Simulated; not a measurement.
All numbers are computed, not measured: Dirac Kohn-Sham, BLYP, spin-unpolarised, spherical densities, point nucleus (the in-house radial solver). The occupation of the 4s shell is varied from U²⁹⁺ ([Ar] 3d10 4s1 4p6 4d10 4f14 5s2 5p2 (5p1/2: 2)) to U²⁸⁺ ([Kr] 4d10 4f14 5s2 5p2 (5p1/2: 2)), with spherical fractional occupations. Wanted, and plotted below: the total energy less the straight line between the end points, and the eigenvalue of 4s (the dashed line is minus the energy to take the whole electron out).

The curve is convex (below the straight line), with the largest deviation among the points computed, −7.97 eV, at 0.5. The end points differ by 2146 eV, the energy to take the electron out. The eigenvalue, which is the slope of the energy (Janak's theorem), moves from −2178 eV at 0 to −2114 eV at 1; for a straight line it would stay constant, and a parabola would sag by an eighth of this change, scaled to a whole electron, 7.97 eV. Convexity is the delocalisation error: fractional charges are too low in energy. The shell lies under occupied ones, so the straight line is a guide here rather than an exact condition.

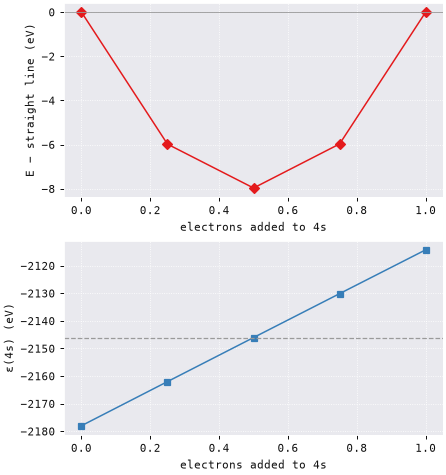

Time and hardware: 5 timed runs behind this took 0.16 s of wall time each, on one thread (processor not recorded).
